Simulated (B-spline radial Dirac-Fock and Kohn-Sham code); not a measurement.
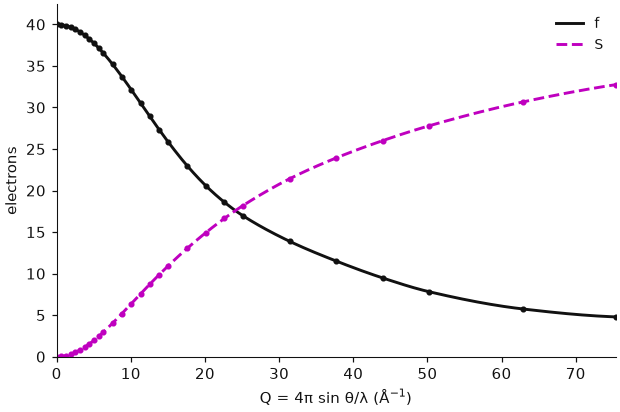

The X-ray form factor f and the incoherent scattering function S against Q. The calculation used the spherical Dirac–Fock density (average of configuration), S by Waller and Hartree (a B-spline radial code).

The nuclear charge is 87. What is the species?

Fr⁴⁷⁺: f(0) = 40 electrons, so the charge is 87 − 40 = +47.

Where do f and S cross?

Between Q = 22.6 Å⁻¹ and Q = 25.1 Å⁻¹.

Where has f fallen to half its forward value?

Near Q = 20.8 Å⁻¹.
